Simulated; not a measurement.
# ScAs seen along its three axes

ScAs, hexagonal, space group P6₃/mmc (No. 194); a = 4.601 Å and c = 5.326 Å. The picture shows the structure after relaxing cell and atoms with PBEsol.

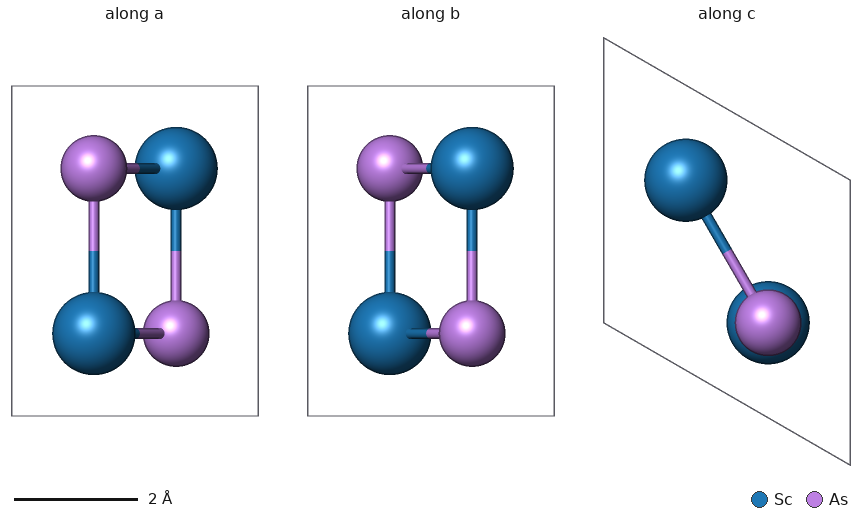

Down c the outline of the cell is a rhombus with angles of 60° and 120°, 4.60 Å on a side. The other two views show the cell's height c = 5.33 Å.

Atoms that lie behind one another merge in such a view: the 4 balls drawn show at 4 places down a, 4 places down b and 2 places down c.

This arrangement was built for the calculation; it isn't taken from a measured crystal.

The run (cell relaxation, PBEsol, ScAs, 4 atoms, k-mesh 12×12×8, cutoff 1142.9 eV) took 63 s on 4 threads of Arm Neoverse V1, shared host.
